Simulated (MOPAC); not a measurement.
**CH6O2Si (SMILES C[SiH](O)O): PM7**

What is the adiabatic ionisation energy of CH6O2Si at PM7? 

Program for the calculation: MOPAC 23.2.5.

10 further runs of the same task are left out: 10 set aside as unsound or not needed.

### 1 The system as given

The species is CH6O2Si (10 atoms), meant as a singlet with charge 0. SMILES: `C[SiH](O)O`. All atoms were displaced at random from a relaxed shape. The run starts from this shape.

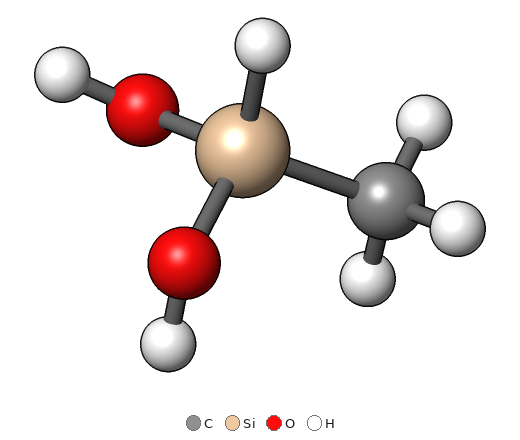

The structure, seen from a chosen angle (carbon grey, silicon light orange, oxygen red, hydrogen white).

### 2 A geometry optimisation at PM7

job.mop reads:

```
PM7 GRADIENTS CYCLES=300 DISP BONDS EF GNORM=0.05 AUX(PRECISION=6) T=10M THREADS=1
PM7 optimise

C     -1.297135 +1     0.347134 +1    -0.156120 +1
Si     0.498291 +1     0.184088 +1     0.214540 +1
O      0.648082 +1    -1.142716 +1     1.163775 +1
O      1.428733 +1     0.054618 +1    -1.175799 +1
H     -1.694950 +1    -0.544968 +1    -0.650872 +1
H     -1.853956 +1     0.498312 +1     0.775158 +1
H     -1.482772 +1     1.212246 +1    -0.777569 +1
H      1.091786 +1     1.373737 +1     0.874802 +1
H      1.522779 +1    -1.363710 +1     1.522041 +1
H      1.180445 +1    -0.641075 +1    -1.804533 +1
```

The run is started by

```bash
$ mopac job.mop
```

job.out (excerpt; [...] marks lines left out):

```text
MOPAC v23.2.5
PM7 CALCULATION RESULTS
[...]
 *  GNORM      - EXIT WHEN GRADIENT NORM DROPS BELOW 0.050
[...]
           Empirical Formula: C H6 O2 Si  =    10 atoms
      MOLECULAR POINT GROUP   :   C1
[...]
 CYCLE:     1 TIME:   0.008 TIME LEFT: 10.00M  GRAD.:    73.179 HEAT: -159.7611
[...]
 CYCLE:    61 TIME:   0.000 TIME LEFT: 10.00M  GRAD.:     0.011 HEAT: -164.1006
[...]
     SCF FIELD WAS ACHIEVED
[...]
                              SUM =       -164.10065 KCAL/MOL = FINAL HEAT OF FORMATION
          TOTAL ENERGY            =       -898.90106 EV
          ELECTRONIC ENERGY       =      -2557.62263 EV
          CORE-CORE REPULSION     =       1658.72156 EV
          COSMO AREA              =        109.08 SQUARE ANGSTROMS
          COSMO VOLUME            =         95.98 CUBIC ANGSTROMS
          GRADIENT NORM           =          0.01104          =       0.00349 PER ATOM
          IONIZATION POTENTIAL    =         11.156669 EV
          HOMO LUMO ENERGIES (EV) =        -11.157  1.214
          NO. OF FILLED LEVELS    =         13
          MOLECULAR WEIGHT        =         78.1427         POINT GROUP:  C1
[...]
                             CARTESIAN COORDINATES
   1    C       -1.286093473     0.344928500    -0.132724486
   2   Si        0.537860169     0.185222600     0.202748190
   3    O        0.644166898    -1.116967114     1.120315249
   4    O        1.388121768     0.053996953    -1.139189410
   5    H       -1.677448377    -0.611064309    -0.534760771
   6    H       -1.862229394     0.565768949     0.785311419
   7    H       -1.512552798     1.140059258    -0.865669429
   8    H        1.078195171     1.376212214     0.847045668
   9    H        1.407646557    -1.469337770     1.574128435
  10    H        1.260130881    -0.565586866    -1.858252773
           Empirical Formula: C H6 O2 Si  =    10 atoms
[...]
              NET ATOMIC CHARGES AND DIPOLE CONTRIBUTIONS
  ATOM NO.   TYPE          CHARGE      No. of ELECS.   s-Pop       p-Pop       d-Pop
    1          C          -0.533603        4.5336     1.04052     3.49309
    2         Si           0.510732        3.4893     0.81098     2.34579     0.33250
    3          O          -0.673183        6.6732     1.69075     4.98244
    4          O          -0.667321        6.6673     1.69370     4.97362
    5          H           0.169206        0.8308     0.83079
    6          H           0.169062        0.8309     0.83094
    7          H           0.164372        0.8356     0.83563
    8          H           0.107535        0.8925     0.89247
    9          H           0.377423        0.6226     0.62258
   10          H           0.375776        0.6242     0.62422
 DIPOLE           X         Y         Z       TOTAL
 POINT-CHG.    -0.603     0.898     0.323     1.129
 HYBRID         0.173    -1.379    -0.539     1.491
 SUM           -0.430    -0.481    -0.216     0.680
[...]
 * JOB ENDED NORMALLY *
[...]
```

It took 0.18 s on 1 thread of Arm Neoverse V2, shared host.

Steps, from the record of the run:

| step | energy from the first frame kept (eV) | largest force (eV/Å) |
| --- | --- | --- |
| 0 | 0.0000 | 2.0179 |
| 3 | -0.1529 | 0.4870 |
| 6 | -0.1747 | 0.3640 |
| 9 | -0.1827 | 0.0776 |
| 12 | -0.1851 | 0.0540 |
| 15 | -0.1864 | 0.0550 |
| 18 | -0.1876 | 0.0165 |
| 21 | -0.1878 | 0.0130 |
| 24 | -0.1879 | 0.0059 |
| 27 | -0.1879 | 0.0082 |
| 30 | -0.1880 | 0.0107 |
| 33 | -0.1881 | 0.0067 |
| 36 | -0.1881 | 0.0068 |
| 39 | -0.1880 | 0.0307 |
| 42 | -0.1878 | 0.0634 |
| 45 | -0.1882 | 0.0049 |
| 48 | -0.1882 | 0.0064 |
| 51 | -0.1882 | 0.0026 |
| 54 | -0.1880 | 0.0389 |
| 57 | -0.1882 | 0.0049 |
| 60 | -0.1882 | 0.0003 |

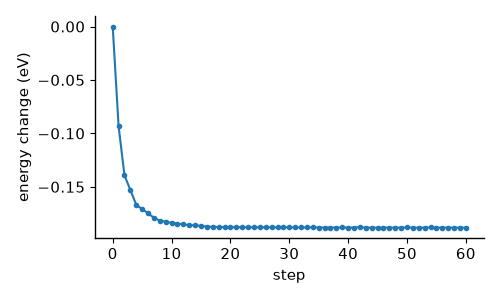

Energy along the run.

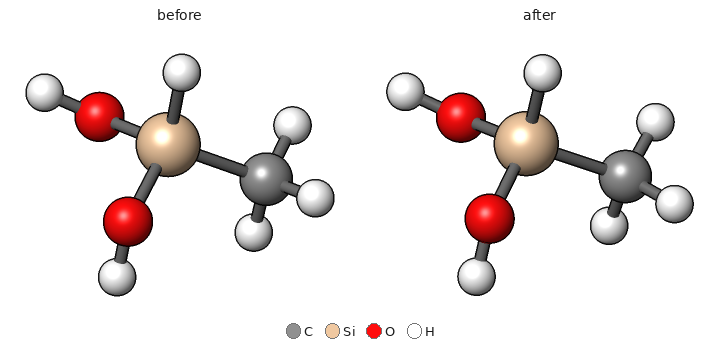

Before and after, at one scale.

After the run. Bond lengths: C1–Si2 1.861 Å, Si2–O3 1.597 Å, Si2–O4 1.594 Å, C1–H5 1.108 Å, C1–H6 1.106 Å, C1–H7 1.105 Å, Si2–H8 1.458 Å, O3–H9 0.956 Å, O4–H10 0.958 Å. Some angles: C1–Si2–O3 103.8°, C1–Si2–O4 112.2°, O3–Si2–O4 112.4°, C1–Si2–H8 111.9°, O3–Si2–H8 112.8°, O4–Si2–H8 104.0°, Si2–C1–H5 109.7°, Si2–C1–H6 112.2°, Si2–C1–H7 112.5°, Si2–O3–H9 128.8°.

### 3 The doublet cation: a structure relaxation at PM7

job.mop reads:

```
PM7 CYCLES=300 DISP GNORM=0.05 UHF DOUBLET CHARGE=1 AUX(PRECISION=9) THREADS=1
CH6O2Si charge 1

C     -1.286093 +1     0.344929 +1    -0.132724 +1
Si     0.537860 +1     0.185223 +1     0.202748 +1
O      0.644167 +1    -1.116967 +1     1.120315 +1
O      1.388122 +1     0.053997 +1    -1.139189 +1
H     -1.677448 +1    -0.611064 +1    -0.534761 +1
H     -1.862229 +1     0.565769 +1     0.785311 +1
H     -1.512553 +1     1.140059 +1    -0.865669 +1
H      1.078195 +1     1.376212 +1     0.847046 +1
H      1.407647 +1    -1.469338 +1     1.574128 +1
H      1.260131 +1    -0.565587 +1    -1.858253 +1
```

The run is started by

```bash
$ mopac job.mop
```

job.out (excerpt; [...] marks lines left out):

```text
MOPAC v23.2.5
PM7 CALCULATION RESULTS
[...]
 *  GNORM      - EXIT WHEN GRADIENT NORM DROPS BELOW 0.050
[...]
           Empirical Formula: C H6 O2 Si  =    10 atoms
      MOLECULAR POINT GROUP   :   C1
[...]
 CYCLE:     1 TIME:   0.008 TIME LEFT:  2.00D  GRAD.:   138.930 HEAT:  87.32197
[...]
 CYCLE:    94 TIME:   0.000 TIME LEFT:  2.00D  GRAD.:     0.033 HEAT:  66.80145
[...]
     SCF FIELD WAS ACHIEVED
[...]
                              SUM =         66.80145 KCAL/MOL = FINAL HEAT OF FORMATION
          TOTAL ENERGY            =       -888.94540 EV
          ELECTRONIC ENERGY       =      -2541.73279 EV
          CORE-CORE REPULSION     =       1652.78739 EV
          COSMO AREA              =        111.41 SQUARE ANGSTROMS
          COSMO VOLUME            =         98.61 CUBIC ANGSTROMS
          GRADIENT NORM           =          0.03285          =       0.01039 PER ATOM
          IONIZATION POTENTIAL    =         16.341227 EV
          ALPHA SOMO LUMO (EV)    =        -16.341 -5.785
          BETA  SOMO LUMO (EV)    =        -18.236 -8.646
          NO. OF ALPHA ELECTRONS  =         13
          NO. OF BETA  ELECTRONS  =         12
          MOLECULAR WEIGHT        =         78.1427         POINT GROUP:  C1
[...]
              NET ATOMIC CHARGES AND DIPOLE CONTRIBUTIONS
  ATOM NO.   TYPE          CHARGE      No. of ELECS.   s-Pop       p-Pop       d-Pop
    1          C          -0.251255        4.2513     1.14245     3.10881
    2         Si           0.675973        3.3240     0.80882     2.15925     0.35596
    3          O          -0.585712        6.5857     1.64285     4.94286
    4          O          -0.529568        6.5296     1.66321     4.86636
    5          H           0.205268        0.7947     0.79473
    6          H           0.196602        0.8034     0.80340
    7          H           0.204662        0.7953     0.79534
    8          H           0.190276        0.8097     0.80972
    9          H           0.451786        0.5482     0.54821
   10          H           0.441968        0.5580     0.55803
 DIPOLE           X         Y         Z       TOTAL
 POINT-CHG.    -1.963     1.482     1.502     2.882
 HYBRID         0.343    -1.570    -0.450     1.669
 SUM           -1.620    -0.088     1.052     1.934
[...]
                    (S**2)  =    0.758954
[...]
 * JOB ENDED NORMALLY *
[...]
```

It took 0.32 s on 1 thread of Arm Neoverse V2, shared host.

Step by step:

| step | energy from the first frame kept (eV) | largest force (eV/Å) |
| --- | --- | --- |
| 0 | 0.0000 | 3.8927 |
| 4 | -0.6489 | 1.5939 |
| 8 | -0.7720 | 0.5591 |
| 12 | -0.8392 | 0.2267 |
| 16 | -0.8561 | 0.1060 |
| 20 | -0.8630 | 0.1066 |
| 24 | -0.8792 | 0.1527 |
| 28 | -0.8861 | 0.0639 |
| 32 | -0.8882 | 0.0560 |
| 36 | -0.8894 | 0.0187 |
| 40 | -0.8895 | 0.0064 |
| 44 | -0.8896 | 0.0063 |
| 48 | -0.8897 | 0.0114 |
| 52 | -0.8897 | 0.0119 |
| 56 | -0.8898 | 0.0074 |
| 60 | -0.8897 | 0.0258 |
| 64 | -0.8898 | 0.0050 |
| 68 | -0.8898 | 0.0383 |
| 72 | -0.8898 | 0.0090 |
| 76 | -0.8899 | 0.0141 |
| 80 | -0.8898 | 0.0145 |
| 84 | -0.8898 | 0.0139 |
| 88 | -0.8897 | 0.0251 |
| 92 | -0.8899 | 0.0041 |
| 93 | -0.8899 | 0.0007 |

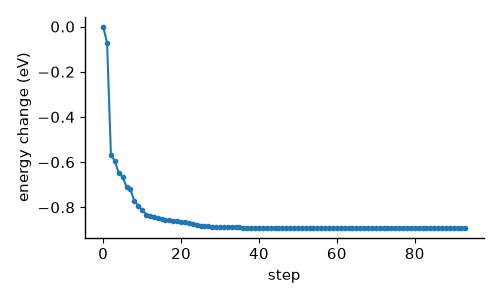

Energy along the run.

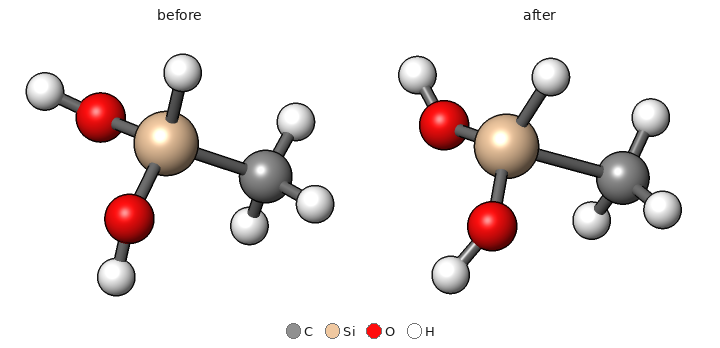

Before and after, at one scale.

After the run. Bond lengths: C1–Si2 2.105 Å, Si2–O3 1.521 Å, Si2–O4 1.519 Å, C1–H5 1.111 Å, C1–H6 1.101 Å, C1–H7 1.104 Å, Si2–H8 1.473 Å, O3–H9 0.980 Å, O4–H10 0.991 Å. Some angles: C1–Si2–O3 104.5°, C1–Si2–O4 101.2°, O3–Si2–O4 119.9°, C1–Si2–H8 90.1°, O3–Si2–H8 120.8°, O4–Si2–H8 112.4°, Si2–C1–H5 94.5°, Si2–C1–H6 107.5°, Si2–C1–H7 105.0°, Si2–O3–H9 139.9°.

### 4 What came out

At PM7:

| quantity | value |
| --- | --- |
| run 1, PM7: total energy at the end | -33.03400 Eh |
| run 1, PM7: dipole moment | 0.68 D |
| run 1, PM7: HOMO energy | -11.16 eV |
| run 1, PM7: LUMO energy | 1.21 eV |
| run 1, PM7: HOMO–LUMO gap | 12.37 eV |
| run 1, PM7: dispersion energy | -1.33 kJ/mol |
| run 1, PM7: heat of formation | -164.1 kcal/mol |
| doublet cation: total energy at the end | -32.66814 Eh |
| doublet cation: HOMO energy (over α and β) | -16.34 eV |
| doublet cation: LUMO energy (over α and β) | -8.65 eV |
| doublet cation: dispersion energy | -1.44 kJ/mol |
| doublet cation: heat of formation | 66.8 kcal/mol |
| doublet cation: ⟨S²⟩ | 0.759 |
| adiabatic ionisation energy (to the doublet cation, no zero-point term) | 10.013 eV |

The adiabatic ionisation energy (to the doublet cation, no zero-point term) is 10.01 eV (231 kcal/mol). The optimisation (run 1, PM7) took 60 steps and changed the energy by -0.188 eV. The optimisation (doublet cation) took 93 steps and changed the energy by -0.890 eV.
